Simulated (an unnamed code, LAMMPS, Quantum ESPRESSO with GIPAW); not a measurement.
# 29Si and 27Al NMR of a model of hydrous aluminosilicate glass, part 2 of 3

LAMMPS, the unnamed code and Quantum ESPRESSO with GIPAW; PBE.

So far. Step 1 (Melt and quench): After the quench: 2 Li replaced by H on a nearby oxygen, under-bonded ones first and one H each.

**2. Relaxing the model (continued)**

Level of this step: DFT, PBE-D3(BJ), plane waves, PAW, scalar-relativistic, relaxation; PAW set soft_1 (unnamed code).

Relaxation path:

| step | energy less that of the first step (eV) | largest force component (eV/Å) | pressure (GPa) | volume (Å³) |
| --- | --- | --- | --- | --- |
| 1 | 0.0000 | 3.8806 | 7.63 | 441.31 |
| 2 | -2.1815 | 2.2453 | 3.87 | 447.33 |
| 3 | -3.4369 | 0.7698 | -0.20 | 454.63 |
| 4 | -3.6494 | 0.3356 | -0.38 | 455.60 |
| 5 | -3.7083 | 0.2586 | -0.29 | 454.92 |
| 6 | -3.7589 | 0.3715 | 0.05 | 453.53 |
| 7 | -3.7845 | 0.5376 | 0.01 | 452.37 |
| 8 | -3.8361 | 0.1792 | -0.04 | 451.85 |
| 9 | -3.8585 | 0.2351 | -0.06 | 451.11 |
| 10 | -3.8671 | 0.4170 | -0.07 | 450.64 |
| 11 | -3.8914 | 0.2422 | 0.06 | 449.77 |
| 12 | -3.9038 | 0.1018 | -0.03 | 449.33 |
| 13 | -3.9083 | 0.1033 | -0.01 | 448.94 |
| 14 | -3.9085 | 0.0817 | 0.04 | 449.02 |
| 15 | -3.9153 | 0.0615 | -0.01 | 448.63 |
| 16 | -3.9162 | 0.0436 | 0.00 | 448.57 |
| 17 | -3.9159 | 0.0861 | 0.00 | 448.57 |
| 18 | -3.9170 | 0.0144 | 0.00 | 448.62 |
| 19* | -4.0037 | 0.0147 | 0.29 | 448.62 |
| 20 | -4.0068 | 0.0375 | -0.07 | 450.48 |
| 21* | -4.0109 | 0.0376 | -0.06 | 450.48 |

Relaxation steps marked * repeat the geometry before them on a plane-wave basis chosen anew for their cell, so energy and pressure can jump there. Relaxation step 17 was tried and not accepted.

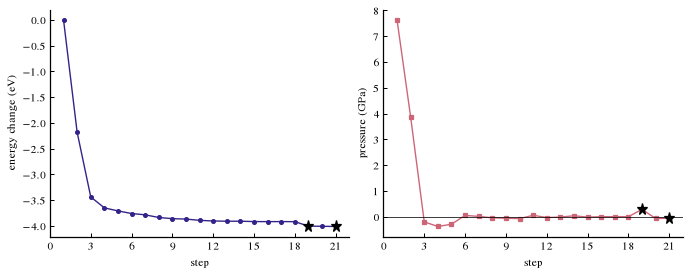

Energy and pressure along the relaxation. Stars mark steps on a basis chosen anew.

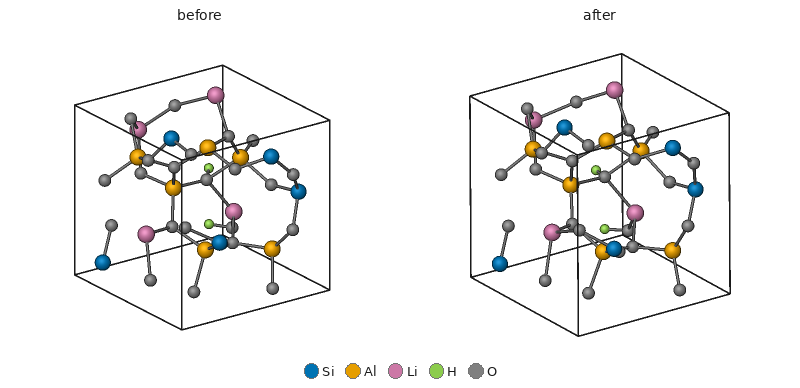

The structure before and after the relaxation, drawn at the same scale.

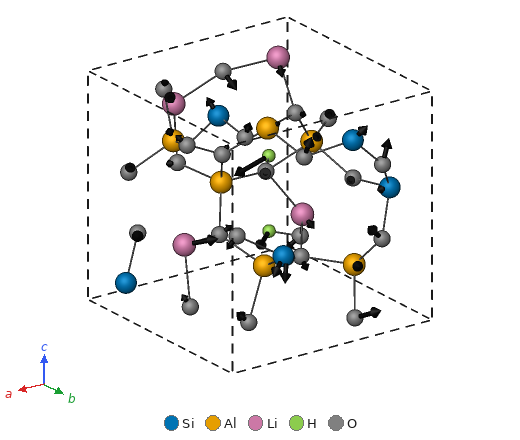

Displacements in the relaxation, exaggerated, measured against the changing cell; the longest in the cell stands for 0.65 Å. Some periodic images of atoms are drawn too.

| cell as run | before | after | change |
| --- | --- | --- | --- |
| a (Å) | 7.613 | 7.668 | +0.7 % |
| b (Å) | 7.613 | 7.377 | -3.1 % |
| c (Å) | 7.613 | 8.004 | +5.1 % |
| α (°) | 90.00 | 94.41 | +4.9 % |
| β (°) | 90.00 | 92.30 | +2.6 % |
| γ (°) | 90.00 | 92.79 | +3.1 % |
| volume (Å³/atom) | 11.32 | 11.55 | +2.1 % |

The atoms that moved most (Å, as changes of fractional coordinates times the final cell):

| atom | dx | dy | dz | length |
| --- | --- | --- | --- | --- |
| H16 | 0.256 | -0.460 | -0.385 | 0.652 |
| H17 | -0.071 | -0.345 | -0.387 | 0.523 |
| O19 | -0.126 | 0.390 | 0.195 | 0.455 |
| Li15 | -0.222 | 0.366 | 0.143 | 0.452 |
| O18 | 0.241 | 0.331 | 0.102 | 0.422 |
| O27 | 0.252 | 0.062 | 0.239 | 0.353 |
| O21 | 0.137 | 0.163 | -0.249 | 0.328 |
| Li14 | -0.139 | -0.295 | -0.020 | 0.326 |

Final coordinates:

```
Si Al Li H O
1.0
     7.66444   -0.18616   -0.16085
    -0.18616    7.36883   -0.29743
    -0.16085   -0.29743    7.99681
Si Al Li H O
5 6 4 2 22
Direct
  0.85523 0.67752 0.01271
  0.73055 0.95652 0.40540
  0.08801 0.80707 0.53440
  0.87812 0.09800 0.07757
  0.31934 0.92613 0.85609
  0.55413 0.30475 0.50493
  0.16365 0.40855 0.63528
  0.19320 0.74043 0.20003
  0.54218 0.58808 0.22602
  0.83589 0.35483 0.78380
  0.50798 0.57872 0.82489
  0.27035 0.31667 0.96547
  0.17668 0.36997 0.28234
  0.61248 0.04425 0.79163
  0.85829 0.55967 0.39656
  0.27436 0.14341 0.46798
  0.16321 0.06432 0.09150
  0.81538 0.09035 0.26926
  0.24420 0.87755 0.03894
  0.98303 0.26392 0.64830
  0.59359 0.80858 0.30993
  0.48711 0.80770 0.79535
  0.15320 0.88566 0.71946
  0.08866 0.17679 0.10281
  0.31790 0.54482 0.18675
  0.77849 0.22160 0.95029
  0.19828 0.89197 0.38596
  0.63322 0.09078 0.53978
  0.85226 0.89355 0.98381
  0.09863 0.58175 0.50394
  0.39311 0.13221 0.86861
  0.64484 0.59328 0.02271
  0.63466 0.43196 0.34922
  0.31032 0.27564 0.48266
  0.96716 0.64677 0.18458
  0.29827 0.48439 0.80583
  0.87688 0.84047 0.50428
  0.93142 0.56885 0.85429
  0.63161 0.42948 0.69512
```

**3. Field gradients**

Quadrupolar couplings follow from the ground-state density, with its shape near the nuclei restored by PAW, so they come from a single point.

This step: DFT, PBE, plane waves, PAW, scalar-relativistic, field gradients; PAW set soft_1, on the relaxed atoms.

The input, input.yaml:

```yaml
crystal:
  lattice:
    - [7.66443781, -0.18615859, -0.16084752]
    - [-0.18615859, 7.36883247, -0.29742881]
    - [-0.16084752, -0.29742881, 7.99681456]
  atoms:
    - { symbol: Si, position: [0.85523488, 0.67752098, 1.01271321] }
    - { symbol: Si, position: [0.73055077, 0.95652301, 0.40539965] }
[... 31 atom lines left out ...]
    - { symbol: O, position: [0.31032479, 0.27563549, 0.48266288] }
    - { symbol: O, position: [0.96716035, 0.64677147, 0.18457668] }
    - { symbol: O, position: [0.29827105, 0.48438702, 0.80582746] }
    - { symbol: O, position: [0.87687524, 0.84047284, 0.50427601] }
    - { symbol: O, position: [0.93141651, 0.56885438, 0.85429235] }
    - { symbol: O, position: [0.63160808, 0.42948382, 0.69512078] }
  symmetry: { detect: false }
kpoints:
  mp_grid: { grid: [2, 2, 2] }
scf:
  occupations: { method: fixed }
hamiltonian:
  xc: pbe
  pseudopotentials: { kind: paw, frozen_core: stored, paw: { folder: soft_1 } }
output:
  forces: true
  stress: true
  efg:
    quadrupole_moments_barn: { Al: 0.1466, Li: -0.0401, H: 0.00285783, O: -0.02558 }
  write_density: true
  write_potential: true
  elf: true
  volumetric_format: npy
```

Launch:

```
$ dft run input.yaml --threads 4 --pin off --max-ram 16384MiB --backend cpu --events-out ev --progress --plain --runs-dir out
```

Numbers of over 12 decimals in the logs are rounded to 6 here.

Log:

```text
[... set-up, SCF cycles and energies left out ...]
--- PAW observables at the nuclei: V_zz in 10²¹ V/m², potentials from the cell's mean, atoms counted from 1 ---
  atom   1  Si V_zz =    +2.992829   η = 0.9137   by run symmetry: not_imposed
            electrostatic potential = -1354.964280 V   contact ρ = none
  atom   2  Si V_zz =    -1.983668   η = 0.6222   by run symmetry: not_imposed
            electrostatic potential = -1354.825257 V   contact ρ = none
  atom   3  Si V_zz =    -2.026797   η = 0.6404   by run symmetry: not_imposed
            electrostatic potential = -1354.986168 V   contact ρ = none
  atom   4  Si V_zz =    -2.764274   η = 0.4857   by run symmetry: not_imposed
            electrostatic potential = -1354.543402 V   contact ρ = none
  atom   5  Si V_zz =    -2.894117   η = 0.2921   by run symmetry: not_imposed
            electrostatic potential = -1355.920889 V   contact ρ = none
  atom   6  Al V_zz =    -2.662404   η = 0.4991   by run symmetry: not_imposed   C_q = -9.4376 MHz
            electrostatic potential = -1225.837903 V   contact ρ = none
  atom   7  Al V_zz =    -4.304516   η = 0.9728   by run symmetry: not_imposed   C_q = -15.2585 MHz
            electrostatic potential = -1226.506905 V   contact ρ = none
  atom   8  Al V_zz =    +1.823778   η = 0.7581   by run symmetry: not_imposed   C_q = +6.4649 MHz
            electrostatic potential = -1226.152200 V   contact ρ = none
  atom   9  Al V_zz =    +2.546885   η = 0.2192   by run symmetry: not_imposed   C_q = +9.0281 MHz
            electrostatic potential = -1226.546899 V   contact ρ = none
  atom  10  Al V_zz =    -2.147303   η = 0.9367   by run symmetry: not_imposed   C_q = -7.6117 MHz
            electrostatic potential = -1226.714231 V   contact ρ = none
  atom  11  Al V_zz =    +3.766592   η = 0.2339   by run symmetry: not_imposed   C_q = +13.3517 MHz
            electrostatic potential = -1226.199102 V   contact ρ = none
  atom  12  Li V_zz =    +0.330283   η = 0.5821   by run symmetry: not_imposed   C_q = -0.3202 MHz
            electrostatic potential = -168.415864 V   contact ρ = none
  atom  13  Li V_zz =    +0.220249   η = 0.8243   by run symmetry: not_imposed   C_q = -0.2136 MHz
            electrostatic potential = -167.025784 V   contact ρ = none
  atom  14  Li V_zz =    -0.139079   η = 0.3857   by run symmetry: not_imposed   C_q = +0.1349 MHz
            electrostatic potential = -168.149376 V   contact ρ = none
  atom  15  Li V_zz =    -0.256547   η = 0.3560   by run symmetry: not_imposed   C_q = +0.2488 MHz
            electrostatic potential = -167.462588 V   contact ρ = none
  atom  16  H  V_zz =    +3.141058   η = 0.0680   by run symmetry: not_imposed   C_q = +0.2171 MHz
            electrostatic potential = -35.966223 V   contact ρ = none
  atom  17  H  V_zz =    +2.079085   η = 0.1227   by run symmetry: not_imposed   C_q = +0.1437 MHz
            electrostatic potential = -36.299719 V   contact ρ = none
  atom  18  O  V_zz =   +10.241075   η = 0.1193   by run symmetry: not_imposed   C_q = -6.3343 MHz
            electrostatic potential = -619.084661 V   contact ρ = none
  atom  19  O  V_zz =    +7.124964   η = 0.6832   by run symmetry: not_imposed   C_q = -4.4069 MHz
            electrostatic potential = -619.722918 V   contact ρ = none
  atom  20  O  V_zz =    +3.479994   η = 0.5192   by run symmetry: not_imposed   C_q = -2.1525 MHz
            electrostatic potential = -620.813678 V   contact ρ = none
  atom  21  O  V_zz =    +7.425380   η = 0.2346   by run symmetry: not_imposed   C_q = -4.5928 MHz
            electrostatic potential = -619.989998 V   contact ρ = none
  atom  22  O  V_zz =    +6.562132   η = 0.5381   by run symmetry: not_imposed   C_q = -4.0588 MHz
            electrostatic potential = -619.981801 V   contact ρ = none
  atom  23  O  V_zz =    +9.806152   η = 0.1719   by run symmetry: not_imposed   C_q = -6.0653 MHz
            electrostatic potential = -619.599482 V   contact ρ = none
  atom  24  O  V_zz =    -9.507807   η = 0.7965   by run symmetry: not_imposed   C_q = +5.8808 MHz
            electrostatic potential = -618.542383 V   contact ρ = none
  atom  25  O  V_zz =    -3.711521   η = 0.6535   by run symmetry: not_imposed   C_q = +2.2957 MHz
[...]
atom  26  O  V_zz =    +7.709314   η = 0.1804   by run symmetry: not_imposed   C_q = -4.7684 MHz
[...]
atom  27  O  V_zz =    -5.630525   η = 0.8494   by run symmetry: not_imposed   C_q = +3.4826 MHz
[...]
atom  28  O  V_zz =    +6.321826   η = 0.8284   by run symmetry: not_imposed   C_q = -3.9102 MHz
[...]
atom  29  O  V_zz =    +9.414900   η = 0.1986   by run symmetry: not_imposed   C_q = -5.8233 MHz
[...]
atom  30  O  V_zz =    +6.839267   η = 0.4270   by run symmetry: not_imposed   C_q = -4.2302 MHz
[...]
atom  31  O  V_zz =    +4.180427   η = 0.2368   by run symmetry: not_imposed   C_q = -2.5857 MHz
[...]
atom  32  O  V_zz =    -8.202318   η = 0.6011   by run symmetry: not_imposed   C_q = +5.0733 MHz
            electrostatic potential = -618.485666 V   contact ρ = none
  atom  33  O  V_zz =    +4.406603   η = 0.7350   by run symmetry: not_imposed   C_q = -2.7256 MHz
            electrostatic potential = -620.069570 V   contact ρ = none
  atom  34  O  V_zz =   +10.083806   η = 0.7731   by run symmetry: not_imposed   C_q = -6.2371 MHz
            electrostatic potential = -617.860087 V   contact ρ = none
  atom  35  O  V_zz =    -5.744388   η = 0.9487   by run symmetry: not_imposed   C_q = +3.5530 MHz
            electrostatic potential = -619.333727 V   contact ρ = none
  atom  36  O  V_zz =    +5.401991   η = 0.9166   by run symmetry: not_imposed   C_q = -3.3412 MHz
            electrostatic potential = -620.511330 V   contact ρ = none
  atom  37  O  V_zz =    +9.821468   η = 0.2480   by run symmetry: not_imposed   C_q = -6.0748 MHz
            electrostatic potential = -619.047980 V   contact ρ = none
  atom  38  O  V_zz =    +5.548208   η = 0.5384   by run symmetry: not_imposed   C_q = -3.4317 MHz
            electrostatic potential = -620.085332 V   contact ρ = none
  atom  39  O  V_zz =    -5.896323   η = 0.1983   by run symmetry: not_imposed   C_q = +3.6470 MHz
            electrostatic potential = -619.222516 V   contact ρ = none
--- Band table (eV; the first three rows and the last of 8) ---
[...]
```

Wall time 15 s (4 threads of Arm Neoverse V1, shared host); peak memory 1.5 GiB.

The largest coupling is 15.3 MHz, on Al7 (Al[4]).

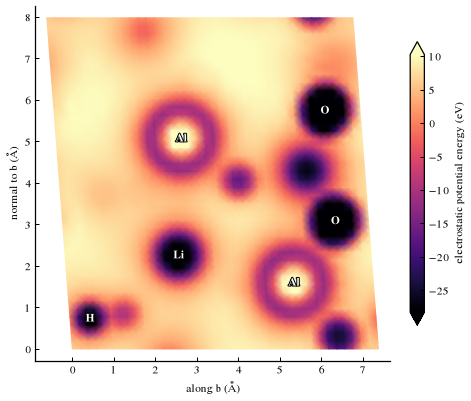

Electrostatic potential energy in the bc plane at fractional x = 0.177, with atoms of Al and Li and H and O within 0.2 Å of it. With pseudopotentials it is smooth inside the atoms' cores, unlike the true potential.

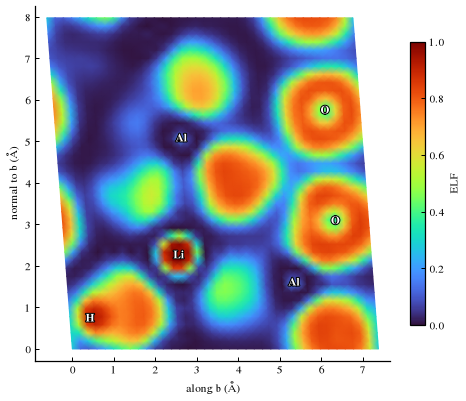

ELF in the bc plane at fractional x = 0.177, with atoms of Al and Li and H and O within 0.2 Å of it. It is the smooth field of the valence electrons, not physical close to the nuclei.

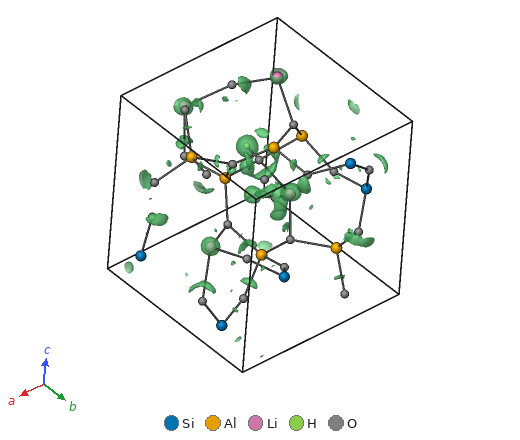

Surface of ELF = 0.85. Bonds to atoms that aren't drawn are left out.

**4. Ground state in pw.x**

The magnetic response is built on the occupied wave functions of its own program, converged tightly since errors pass straight into the currents.

A patched development version of Quantum ESPRESSO. The PAW files were made with ld1.x from the pslibrary 1.0.0 recipes, with GIPAW reconstruction switched on.

The input, scf.in:

```
&control
  calculation = 'scf'
  prefix = 'x'
  outdir = './tmp/'
  pseudo_dir = './'
/
&system
  ibrav = 0
  nat = 39
  ntyp = 5
  ecutwfc = 50
  ecutrho = 330
  nbnd = 92
  nosym = .true.
/
&electrons
  conv_thr = 1.0d-09
  mixing_beta = 0.7
  electron_maxstep = 100
/
ATOMIC_SPECIES
  Si 28.085 Si.pbe-n-kjpaw_psl.1.0.0-gipaw.UPF
  Al 26.982 Al.pbe-n-kjpaw_psl.1.0.0-gipaw.UPF
  Li 6.940 Li.pbe-sl-kjpaw_psl.1.0.0-gipaw.UPF
  H 1.008 H.pbe-kjpaw_psl.1.0.0-gipaw.UPF
  O 15.999 O.pbe-n-kjpaw_psl.1.0.0-gipaw.UPF
CELL_PARAMETERS angstrom
  7.66443781 -0.18615859 -0.16084752
  -0.18615859 7.36883247 -0.29742881
  -0.16084752 -0.29742881 7.99681456
ATOMIC_POSITIONS crystal
  Si 0.85523488 0.67752098 1.01271321
  Si 0.73055077 0.95652301 0.40539965
  Si 0.08801378 0.80707098 0.53440369
  Si 0.87812093 0.09799598 0.07757231
  Si 0.31934106 0.92612710 0.85608706
  Al 0.55412861 0.30475318 0.50493422
  Al 0.16364676 0.40854522 0.63527565
  Al 0.19319732 0.74042710 0.20002746
  Al 0.54218169 0.58807767 0.22601714
  Al 0.83589023 0.35483472 0.78379636
  Al 0.50797659 0.57871829 0.82489138
  Li 0.27034987 0.31667023 0.96546665
  Li 0.17667875 0.36997046 0.28233522
  Li 0.61248320 0.04424990 0.79163399
  Li 0.85829162 0.55966939 0.39655536
  H 0.27436152 0.14341367 0.46797745
  H 0.16320614 0.06431979 0.09150490
  O 0.81537723 0.09034543 0.26926386
  O 0.24420290 0.87754652 0.03893889
  O -0.01696802 0.26392086 0.64830380
  O 0.59358825 0.80858367 0.30992660
  O 0.48710511 0.80770329 0.79535209
  O 0.15320141 0.88565784 0.71946014
  O 0.08866178 0.17679183 0.10280704
  O 0.31789915 0.54481623 0.18674760
  O 0.77848775 0.22159664 0.95029094
  O 0.19827523 0.89196623 0.38595534
  O 0.63321960 0.09077809 0.53977797
  O 0.85225802 0.89354629 0.98381032
  O 0.09863294 0.58175076 0.50393696
  O 0.39310826 0.13220588 0.86860575
  O 0.64483793 0.59328290 0.02270769
  O 0.63465972 0.43196285 0.34922414
  O 0.31032479 0.27563549 0.48266288
  O 0.96716035 0.64677147 0.18457668
  O 0.29827105 0.48438702 0.80582746
  O 0.87687524 0.84047284 0.50427601
  O 0.93141651 0.56885438 0.85429235
  O 0.63160808 0.42948382 0.69512078
K_POINTS automatic
  2 2 2 1 1 1
```

Launch:

```
$ mpirun -np 4 pw.x -nk 2 -in scf.in > scf.out
```

Log:

```text
bravais-lattice index     =            0
     lattice parameter (alat)  =      14.4911  a.u.
     unit-cell volume          =    3039.9907 (a.u.)^3
     number of atoms/cell      =           39
     number of atomic types    =            5
     number of electrons       =       184.00
     number of Kohn-Sham states=           92
     kinetic-energy cutoff     =      50.0000  Ry
     charge density cutoff     =     330.0000  Ry
     scf convergence threshold =      1.0E-09
     mixing beta               =       0.7000
     number of iterations used =            8  plain     mixing
     Exchange-correlation= SLA-PW-PBX-PBC
                           (   1   4   3   4   0   0   0)
[...]
Si                4.00    28.08500     Si( 1.00)
     Al                3.00    26.98200     Al( 1.00)
     Li                3.00     6.94000     Li( 1.00)
     H                 1.00     1.00800     H ( 1.00)
     O                 6.00    15.99900     O ( 1.00)

     No symmetry found
[...]
number of k points=     4
[...]
Dense  grid:   307749 G-vectors     FFT dimensions: (  90,  81,  90)

     Smooth grid:   145191 G-vectors     FFT dimensions: (  72,  64,  72)

     Check: negative core charge=   -0.000003

     Initial potential from superposition of free atoms

     starting charge     183.9650, renormalised to     184.0000
     Starting wfcs are  154 randomized atomic wfcs

     Self-consistent Calculation

     iteration #  1     ecut=    50.00 Ry     beta= 0.70
     Davidson diagonalization with overlap
     ethr =  1.00E-02,  avg # of iterations =  2.0

     total energy              =   -1446.85566942 Ry
     estimated scf accuracy    <      11.04457458 Ry

     iteration #  2     ecut=    50.00 Ry     beta= 0.70
     Davidson diagonalization with overlap
     ethr =  6.00E-03,  avg # of iterations =  7.0

     total energy              =   -1453.22330502 Ry
     estimated scf accuracy    <       4.10672321 Ry

     iteration #  3     ecut=    50.00 Ry     beta= 0.70
     Davidson diagonalization with overlap
     ethr =  2.23E-03,  avg # of iterations =  3.0

     total energy              =   -1453.16454570 Ry
     estimated scf accuracy    <       1.09581858 Ry

     iteration #  4     ecut=    50.00 Ry     beta= 0.70
     Davidson diagonalization with overlap
     ethr =  5.96E-04,  avg # of iterations =  7.0

     total energy              =   -1453.81224131 Ry
     estimated scf accuracy    <       0.14918086 Ry

     iteration #  5     ecut=    50.00 Ry     beta= 0.70
     Davidson diagonalization with overlap
     ethr =  8.11E-05,  avg # of iterations = 10.8

     total energy              =   -1453.90932182 Ry
     estimated scf accuracy    <       0.22984801 Ry

     iteration #  6     ecut=    50.00 Ry     beta= 0.70
     Davidson diagonalization with overlap
     ethr =  8.11E-05,  avg # of iterations =  5.0

     total energy              =   -1453.91811905 Ry
     estimated scf accuracy    <       0.04472078 Ry

[...]
total energy              =   -1453.95412643 Ry
[...]
iteration # 28     ecut=    50.00 Ry     beta= 0.70
     Davidson diagonalization with overlap
     ethr =  2.43E-12,  avg # of iterations =  9.8

     total energy              =   -1453.95412644 Ry
     estimated scf accuracy    <          7.8E-09 Ry

     iteration # 29     ecut=    50.00 Ry     beta= 0.70
     Davidson diagonalization with overlap
     ethr =  2.43E-12,  avg # of iterations =  1.2

     total energy              =   -1453.95412643 Ry
     estimated scf accuracy    <          6.8E-09 Ry

     iteration # 30     ecut=    50.00 Ry     beta= 0.70
     Davidson diagonalization with overlap
     ethr =  2.43E-12,  avg # of iterations =  3.5

     End of self-consistent calculation
     [one-electron energies left out]

!    total energy              =   -1453.95412643 Ry
     total all-electron energy =     -9192.171658 Ry
     estimated scf accuracy    <          7.0E-10 Ry

     The total energy is the sum of the following terms:
     one-electron contribution =    -398.40775458 Ry
     hartree contribution      =     297.73711339 Ry
     xc contribution           =    -230.64761567 Ry
     ewald contribution        =    -526.32789733 Ry
     one-center paw contrib.   =    -596.30797224 Ry

     convergence has been achieved in  30 iterations
[...]
JOB DONE.
```

[end of part 2 of 3]

[Banner, clock, file and message-heading lines were taken out of the pw.x and gipaw.x logs.]

[Logs are printed without paths, hosts, clocks, repeated set-up lines and the standing remarks that a program may print on its own settings, such as how far it seeks lower states.]

[Hosts, paths, dates, database ids (printed as entryN), source tags and the programs' standing remarks are cut or masked in the printed files.]

[Where a shifted k mesh is named, it is that of the shielding runs; field gradients and relaxations by the unnamed code can have run on the unshifted mesh.]

[This study's Quantum ESPRESSO runs used a patched development version (8.0dev).]
